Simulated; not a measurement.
# C$_{12}$H$_{27}$N: molecular dynamics (part 2 of 2)

C$_{12}$H$_{27}$N (disordered cell, 40 atoms in the cell); DFT r2SCAN-D3(BJ), scalar-relativistic, plane waves, PAW, no spin polarisation; cutoff 500 eV, 1×1×1 k-mesh, Fermi–Dirac smearing of 0.02 eV. It belongs to a series of runs on one base structure; here: dynamics from the last frame of the run before.

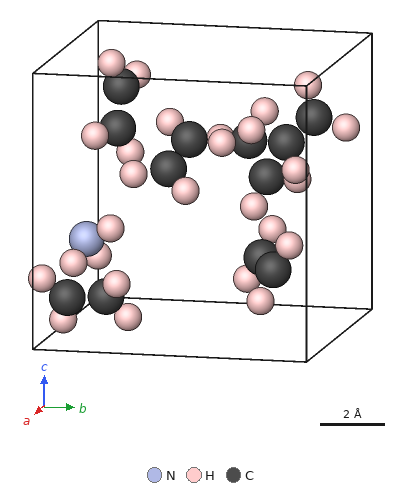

*The geometry at step 35 of the log (spheres-only view of the cell of the calculation, seen slightly off an axis).*

The program's output, continued:
```
md step    27: t =    13.50 fs  T =   601.8 K  F+E_penalty+E_count = -3834.59841228 eV  E_kin = 3.033966 eV  conserved = -3831.60052593 eV  (4 SCF iters)
md step    28: t =    14.00 fs  T =   621.2 K  F+E_penalty+E_count = -3834.69658563 eV  E_kin = 3.131669 eV  conserved = -3831.60407017 eV  (4 SCF iters)
md step    29: t =    14.50 fs  T =   631.9 K  F+E_penalty+E_count = -3834.74876675 eV  E_kin = 3.185408 eV  conserved = -3831.60574067 eV  (4 SCF iters)
md step    30: t =    15.00 fs  T =   629.3 K  F+E_penalty+E_count = -3834.73115535 eV  E_kin = 3.172264 eV  conserved = -3831.60459512 eV  (8 SCF iters)
md step    31: t =    15.50 fs  T =   616.7 K  F+E_penalty+E_count = -3834.66151843 eV  E_kin = 3.109021 eV  conserved = -3831.60155576 eV  (4 SCF iters)
md step    32: t =    16.00 fs  T =   602.8 K  F+E_penalty+E_count = -3834.58522669 eV  E_kin = 3.038844 eV  conserved = -3831.59880823 eV  (4 SCF iters)
md step    33: t =    16.50 fs  T =   595.2 K  F+E_penalty+E_count = -3834.54270394 eV  E_kin = 3.000328 eV  conserved = -3831.59820154 eV  (4 SCF iters)
md step    34: t =    17.00 fs  T =   595.5 K  F+E_penalty+E_count = -3834.54236964 eV  E_kin = 3.001996 eV  conserved = -3831.59967779 eV  (4 SCF iters)
md step    35: t =    17.50 fs  T =   599.6 K  F+E_penalty+E_count = -3834.56110890 eV  E_kin = 3.022481 eV  conserved = -3831.60152366 eV  (4 SCF iters)
md step    36: t =    18.00 fs  T =   601.7 K  F+E_penalty+E_count = -3834.56878047 eV  E_kin = 3.033195 eV  conserved = -3831.60218967 eV  (4 SCF iters)
md step    37: t =    18.50 fs  T =   599.2 K  F+E_penalty+E_count = -3834.55154270 eV  E_kin = 3.020502 eV  conserved = -3831.60145013 eV  (4 SCF iters)
md step    38: t =    19.00 fs  T =   593.3 K  F+E_penalty+E_count = -3834.51668305 eV  E_kin = 2.990907 eV  conserved = -3831.60006250 eV  (4 SCF iters)
md step    39: t =    19.50 fs  T =   587.5 K  F+E_penalty+E_count = -3834.48236592 eV  E_kin = 2.961623 eV  conserved = -3831.59897257 eV  (4 SCF iters)
automatic band count: iteration 1 solves 46 bands in place of 80: the levels show a gap, and the empty bands left out lie too high to hold charge; the band table lists the bands solved (type scf.n_extra_bands for more)
preconditioner: auto → Resta (q_TF=auto, 1.905 Å⁻¹)  ε∞=2.3  [insulator: Δε(μ)=5.294 eV  Ē_g=11.298 eV  σ=0.020 eV  W_gap=1.00  n_scr=80 (ndim 8)  ℏωp=12.6 eV  f_vac=0.389  D(μ)=0.00/eV (n_scr^D=0)  ε∞_Penn≈2.3  vacuum switching on, ρ_ref=9.3e-3 e/Å³]
md step    40: t =    20.00 fs  T =   584.6 K  F+E_penalty+E_count = -3834.46351804 eV  E_kin = 2.946917 eV  conserved = -3831.59885334 eV  (8 SCF iters)
```

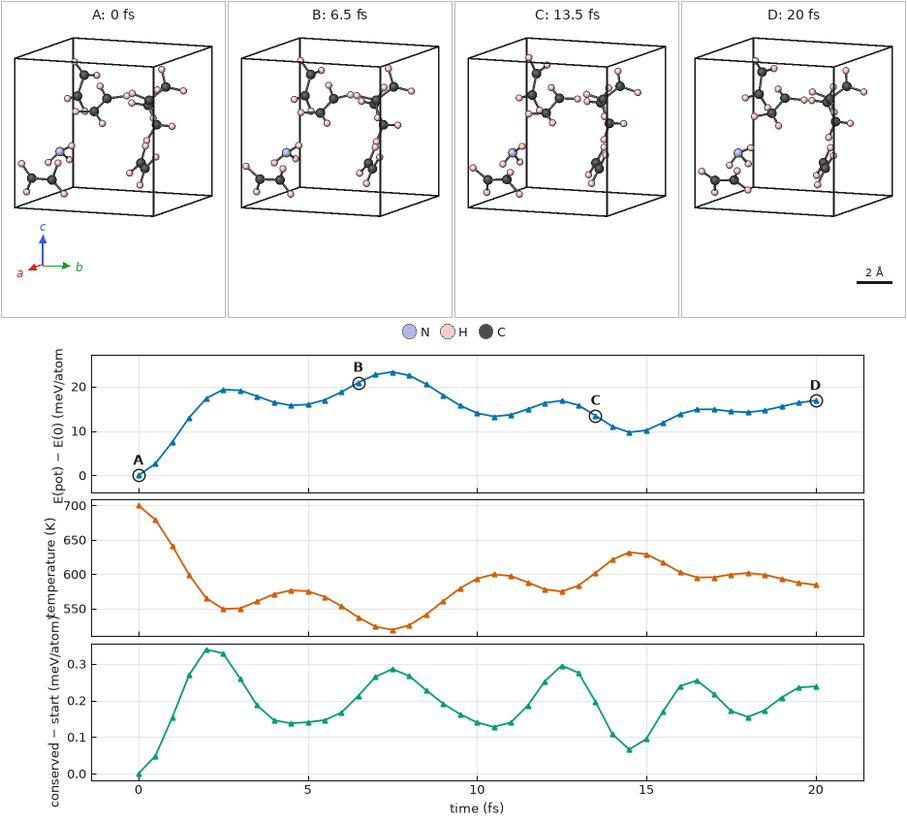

*Frames of the molecular dynamics (ball-and-stick, simulation cell, seen slightly off an axis) above the curves, on which the letters mark them.*

The trajectory kept here has 41 frames over 20 fs. The temperature starts at 700 K, ranges from 519 to 700 K and averages 599 K over the second half. The potential energy ends 16.8 meV/atom above its first value. The conserved quantity stays within 0.34 meV/atom. With the common drift removed, the root-mean-square displacement is 0.34 Å, and H32 has moved furthest (0.69 Å).

```
preconditioner: auto → Resta (q_TF=auto, 1.905 Å⁻¹)  ε∞=1.8  [insulator: Δε(μ)=5.321 eV  Ē_g=14.520 eV  σ=0.020 eV  W_gap=1.00  n_scr=80 (ndim 8)  ℏωp=12.6 eV  f_vac=0.388  D(μ)=0.00/eV (n_scr^D=0)  ε∞_Penn≈1.8  vacuum switching on, ρ_ref=1.5e-2 e/Å³]
Free energy (F): -3834.463518 eV
Harris-Foulkes:  -3834.463518 eV  (|F-HF|=5.11e-9)
Internal energy: -3834.463518 eV  (E = F + TS)
E sigma→0 (E₀):  -3834.463518 eV
Fermi energy:    -1.586592 eV
--- Per-component energies (eV) ---
  E_band       = -786.185665
  E_kinetic    = 1574.145801
  E_local      = -5180.916261  (includes V_loc(G=0)·N_el)
  E_nonlocal   = 417.943707
[...]
  E_hartree    = 1828.134068
  E_xc         = -860.436308
  E_vxc        = -1206.824371  (∫ρ·V_xc dr)
  E_paw        = -1355.347914  (= ΣΔE_a)
  E_vpaw       = -121.399149  (= ΣTr[D̂ρ^β])
  E_aug_tail   = -0.013060  (compensation charges beyond the density's cutoff)
  E_vtau       = 74.609307  (kinetic-family band-sum trace: ∫τ·v_τ [+ j·A + Jᵃ·Aᵃ] dr)
  E_ewald      = -257.098147
  E_disp       = -0.548553  (pairwise vdW)
  E_core_change = -0.326849  (= ΣΔE_core)
  E_smearing   = -0.000000  (= −TS)
  E_closure    = -0.000000  (closes the sum)
  Σ components = -3834.463518   (vs F -3834.463518, Δ=0.00e0)
--- Forces (eV/Å), atoms counted from 1 ---
  atom   1  N     -3.21136574     0.41223077    -1.97803341
  atom   2  H      1.18516399    -0.28673290    -0.21975348
  atom   3  H      1.18670047    -0.86520808     1.68324503
  atom   4  H      0.69644136     0.85931503     0.57030448
  atom   5  C      0.23898735     1.18262170    -4.02904373
  atom   6  C     -1.66596795    -0.68774144     1.06314748
  atom   7  H     -0.53019354     0.15534358     0.69393239
  atom   8  H      0.95556095    -0.82048291     2.51486435
  atom   9  H      0.51243991    -0.26597234     0.14639150
  atom  10  H      0.50147893     0.42803091    -0.42820019
  atom  11  C     -1.44491436    -1.11227278     0.00386552
  atom  12  C      0.09293273    -0.09693732    -1.33630296
  atom  13  H      0.22539815     0.68341269     0.80272056
  atom  14  H      0.57336549    -0.07000180    -0.53194111
  atom  15  H      0.49743259     0.28974652     0.71972272
  atom  16  H      0.15883541     0.15633812     0.33557633
  atom  17  C      0.63854397    -1.18477032     3.91559355
  atom  18  C     -0.36285968     0.79679547    -4.20750573
  atom  19  H     -0.73892637    -0.93181168    -0.95754335
  atom  20  H     -0.07297661     0.63510488     0.20401095
  atom  21  H      0.02190255    -0.39142197    -0.21334468
  atom  22  H      0.50709823     1.12467226     1.25166195
  atom  23  C     -2.55557572     2.00605363     0.29484159
  atom  24  C      2.88759000    -0.46041393    -3.05843972
  atom  25  H      0.30254325    -1.79627872     0.92664946
  atom  26  H     -0.03249006     0.69568711     0.41304432
  atom  27  H     -0.99236379    -1.34011257     1.01278241
  atom  28  H      0.36983977     0.86889807     0.39496050
  atom  29  C      1.34561315    -0.53641737     1.14114472
  atom  30  C     -0.89624412     3.00579439    -1.76313701
  atom  31  H     -0.58131307     1.14186705    -0.66672603
  atom  32  H     -1.69222817    -1.48767171    -1.19956222
  atom  33  H      0.98841551     0.07051278     1.43249674
  atom  34  H      0.88352285    -2.19161370     1.08607837
  atom  35  C     -2.29565471     1.41782101     1.42494078
  atom  36  C      1.19561455    -1.85213297     0.75337831
  atom  37  H      0.90733215     0.19171592    -0.97934257
  atom  38  H     -0.29242898     0.10067815     0.25931249
  atom  39  H      0.23035086     0.82623828    -1.08197885
  atom  40  H      0.26253417    -0.67098316    -0.39370404
  max |Σ_I F_I| component: 1.35e-4 eV/Å
--- MD trajectory: 40 steps, t = 0.0 → 20.0 fs ---
  final state: T = 584.6 K   F+E_penalty+E_count = -3834.46351804 eV   E_kin = 2.946917 eV
  conserved energy: peak-to-peak 1.357e-2 eV (3.394e-4 eV/atom) over 20.0 fs
settings of this run that can trade accuracy for cost: accuracy: low. Do not mix this run's numbers with those of runs without the same settings; the input reference describes each key
```

Trajectory as extended XYZ (Å, eV, eV/Å), 2 of the 41 frames kept, from step=0 to step=40:
```
40
Lattice="8.8378 0.0000 0.0000 0.0000 8.8378 0.0000 0.0000 0.0000 8.8378" Properties=species:S:1:pos:R:3:forces:R:3 step=0 time_fs=0.0 energy=-3835.13719 temperature=700.0
N     2.8787    0.3778    2.5274   -1.8005  -0.1819  -0.0172
H     3.5454   -0.0861    1.9472    0.6949   0.1960  -0.1028
H     2.0721    0.6271    1.9528    0.2684  -0.2318   0.1496
H     3.1611    1.2345    2.9581    0.7867   0.2320  -0.0166
C     0.7815    1.0362    6.8074   -0.4156  -0.2203  -2.5041
C     1.4265    0.8799    5.6463   -1.3820   1.2104  -0.3660
H    -0.2566    1.3865    6.6720    0.5252  -0.4383   1.1936
H     1.3112    0.6504    7.6403   -0.2988   0.3315   1.3387
H     0.9171    1.1346    4.6909    0.6355  -0.2013   0.6509
H     2.4621    0.6787    5.6280    0.9288  -0.6844  -0.2963
C     5.8578    7.0326    2.3220   -1.6279  -0.4533  -0.3518
C     4.7247    6.2965    2.4471    0.7279  -0.9396  -0.0014
H     6.4684    6.9717    1.4118   -0.0931   0.0347   0.5759
H     6.0636    7.8135    3.0674    0.1375  -0.4656  -0.4148
H     4.4017    5.4446    1.7545    0.6789   1.5041   0.7552
H     4.1385    6.3413    3.3773    0.1554   0.2157  -0.5401
C     0.9045    5.1502    5.2656   -0.5281  -1.2289   1.8558
C     1.2320    5.8294    4.2020    0.5359  -0.5106  -2.2889
H     0.8073    5.6990    6.2038   -0.0492  -0.3271   0.0326
H     0.7320    4.0313    5.3217    0.2291   1.5126  -0.2921
H     1.4504    6.9012    4.1985   -0.1599  -0.3565  -0.0331
H     1.3443    5.2478    3.2480   -0.0239   0.9478   0.7125
C     4.7434    4.1506    6.1395   -1.0677   1.8578   1.6118
C     5.8550    3.8063    5.5065    0.5399   1.2891  -0.7621
H     4.3955    5.2655    6.3157    0.7970  -2.2723  -0.9301
H     4.1358    3.4566    6.7538    0.5040   0.1956  -0.5870
H     6.4429    4.5694    4.9237   -0.5938  -0.8393   0.7397
H     6.2569    2.8046    5.5059   -0.1704  -0.2395  -0.0938
C     8.1463    2.0848    1.6714   -0.1754  -0.9964   2.8793
C     7.9860    0.7290    1.6748   -0.6830   2.6195  -2.4107
H     7.8847    2.7457    0.8465    0.1566  -0.2337   0.1695
H     8.3820    2.5702    2.7358   -0.1845  -0.7818  -2.6305
H     7.5521    0.2212    0.7766    0.7205   0.3478   0.8441
H     8.1952    0.1714    2.5319    0.2750  -0.8906   1.1396
C     5.7779    8.3174    7.2084   -0.5167   0.2989   0.7703
C     6.6444    7.6288    6.4975   -0.4508   0.8750  -0.9586
H     5.5536    7.9694    8.1922   -0.2627  -0.2071   0.6916
H     5.2346    9.2241    6.9566    0.3445  -0.0713  -0.4801
H     7.0450    6.7272    6.9088    0.4630  -0.3619  -0.1863
H     6.8601    7.9861    5.4900    0.3793  -0.5354   0.1538
40
Lattice="8.8378 0.0000 0.0000 0.0000 8.8378 0.0000 0.0000 0.0000 8.8378" Properties=species:S:1:pos:R:3:forces:R:3 step=40 time_fs=20.0 energy=-3834.46352 temperature=584.6
N     3.0608    0.3351    2.4357   -3.2113   0.4123  -1.9781
H     3.7769    0.0828    1.7951    1.1851  -0.2867  -0.2197
H     2.3084    0.6525    1.7146    1.1867  -0.8652   1.6833
H     3.2843    1.2206    2.8252    0.6964   0.8592   0.5703
C     0.8778    0.9258    6.9674    0.2390   1.1826  -4.0291
C     1.4493    0.9785    5.7361   -1.6659  -0.6877   1.0631
H    -0.1272    1.2629    7.0557   -0.5302   0.1554   0.6939
H     1.5578    0.7983    7.7168    0.9556  -0.8205   2.5149
H     0.8394    1.2649    4.8698    0.5125  -0.2660   0.1464
H     2.4111    0.5138    5.6214    0.5014   0.4281  -0.4282
C     5.8245    7.0293    2.2985   -1.4449  -1.1123   0.0039
C     4.6335    6.4170    2.4266    0.0929  -0.0970  -1.3363
H     6.3765    6.7748    1.3792    0.2254   0.6834   0.8027
H     6.1256    7.6793    3.1187    0.5734  -0.0700  -0.5319
H     4.2242    5.8065    1.5879    0.4974   0.2898   0.7197
H     3.9303    6.5579    3.2301    0.1588   0.1563   0.3356
C     0.9107    5.0784    5.4218    0.6385  -1.1848   3.9156
C     1.1516    5.7215    4.3440   -0.3629   0.7968  -4.2075
H     1.1904    5.5916    6.3948   -0.7389  -0.9318  -0.9575
H     0.6613    4.0068    5.4288   -0.0730   0.6351   0.2040
H     1.4414    6.7766    4.3396    0.0219  -0.3914  -0.2133
H     0.9361    5.1925    3.3498    0.5071   1.1247   1.2517
C     4.9437    4.0994    6.1585   -2.5556   2.0060   0.2948
C     5.8439    3.6408    5.3608    2.8876  -0.4604  -3.0585
H     4.7069    5.2208    6.0792    0.3025  -1.7962   0.9266
H     4.2379    3.3637    6.5541   -0.0325   0.6957   0.4131
H     6.5142    4.3543    4.7493   -0.9924  -1.3401   1.0128
H     5.8979    2.5548    5.1144    0.3698   0.8689   0.3950
C     8.1365    2.2157    1.6357    1.3456  -0.5364   1.1411
C     7.8811    0.8952    1.5068   -0.8962   3.0058  -1.7631
H     7.5993    2.8644    1.0107   -0.5813   1.1419  -0.6667
H     8.9353    2.7405    2.3222   -1.6922  -1.4877  -1.1996
H     7.1648    0.5705    0.6892    0.9884   0.0705   1.4325
H     8.4668    0.2891    2.0893    0.8835  -2.1916   1.0861
C     5.6669    8.3332    7.2027   -2.2957   1.4178   1.4249
C     6.5221    7.6187    6.5421    1.1956  -1.8521   0.7534
H     4.9742    7.9851    8.0210    0.9073   0.1917  -0.9794
H     5.5850    9.3793    6.9200   -0.2924   0.1007   0.2593
H     6.6799    6.5740    6.9091    0.2303   0.8262  -1.0820
H     7.1648    8.1626    5.8666    0.2625  -0.6710  -0.3937
```

Results in brief:

| quantity | value |
| --- | --- |
| outcome | finished |
| mean temperature over the second half | 599 K |
| trajectory | 40 steps, 20 fs |
| ensemble | nvt_nose_hoover |
| temperature in the input | 700.0 K |
| time step | 0.5 fs |
| electrons treated | 80 |
| potential energy (free energy of the electrons) (last step) | −3834.4635 eV |
| Fermi energy (last step) | −1.587 eV |
| largest force (length of the vector) (last step) | 4.298 eV/Å |
| hardware | 1 thread of Intel Xeon (Sapphire Rapids), 16 GiB of memory available, shared host |
| wall time | 11 min |
| peak memory | 1.3 GiB |

Remarks:

Notes on the run: the dispersion correction has no parameters fitted for this combination and takes those fitted for r2SCAN with other terms. The input asks for low accuracy. The k-point mesh may be coarse for a cell of this size, so the results may not be converged. So short a trajectory is not equilibrated.
